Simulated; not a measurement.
# Layer-resolved density of states of four layers of antimonene

The density of states of four layers of antimonene, projected onto the atoms of each layer (PBE-D3(BJ), 12 × 12 k-points in the plane). Symbols along the top name the layers, the dashed line is the valence edge. The brightest or darkest 1 % of values share one colour.

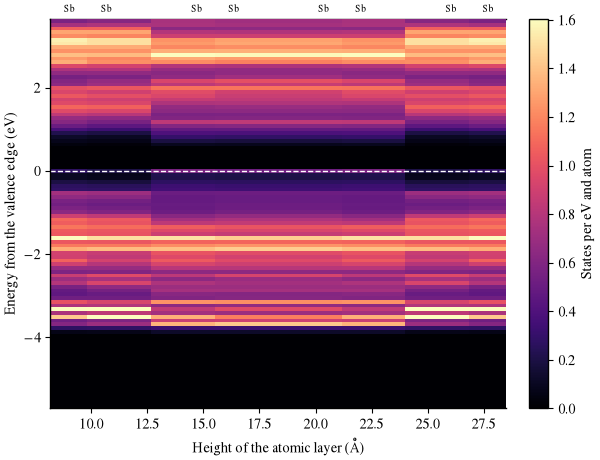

On this mesh of k-points the gap is 0.51 eV, and no layer has states in it. Only some of the empty bands were computed, so the map stops below the last of them and may lack states near its top. Spin–orbit coupling is left out. The sheet is a model: the run doesn't tell whether it can be made.

Cost of the run (SCF, bands and DOS, PBE-D3(BJ), Sb, 8 atoms, k-mesh 12×12×1, cutoff 420 eV): 29 s of wall time on 4 threads of Intel Xeon Platinum 8375C at 2.90GHz (Ice Lake), shared host.
